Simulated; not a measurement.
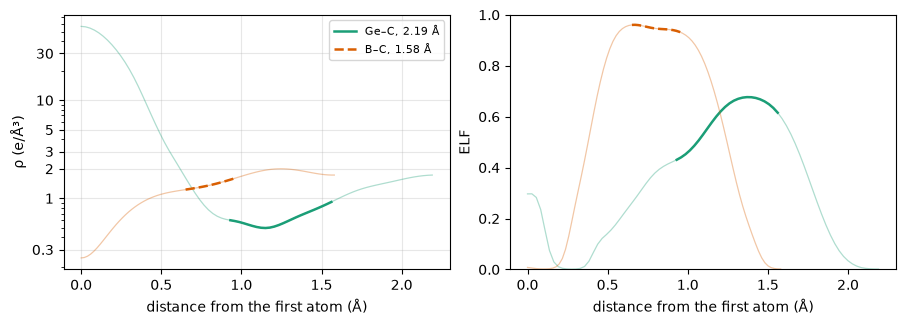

The picture shows: GeB2C2. Valence charge density (pseudo) and ELF along straight lines between neighbouring atoms. Thin, pale parts lie inside the atomic spheres.

Space group R-3m; a cell that goes back to a database of computed crystals (as listed there, or changed since), not necessarily the ambient phase; a generated structure, not necessarily the stable one; computed pressure about −3 GPa in this cell.

Level of theory: DFT PBEsol, scalar-relativistic, plane waves, PAW.

Core electrons are frozen (PAW), and the valence fields are smoothed inside the atomic spheres.

Q: What can be read from the curves?

A: Ge–C (2.19 Å): ρ at the midpoint is about 0.51 e/Å³; the ELF peaks at about 0.70 in the valence shell of C, 0.8 Å from its nucleus, and is about 0.55 at the midpoint.
B–C (1.58 Å): the density is about 1.3 e/Å³ at the midpoint; the ELF peaks at about 0.95 between the atoms.

Timing: the PBEsol single point behind this (5 atoms in its input) took 1.9 min of wall time on one thread of Intel Xeon Platinum 8259CL (Skylake/Cascade Lake), with a peak memory of 0.62 GiB. The host was shared with other jobs. The program was a development build.
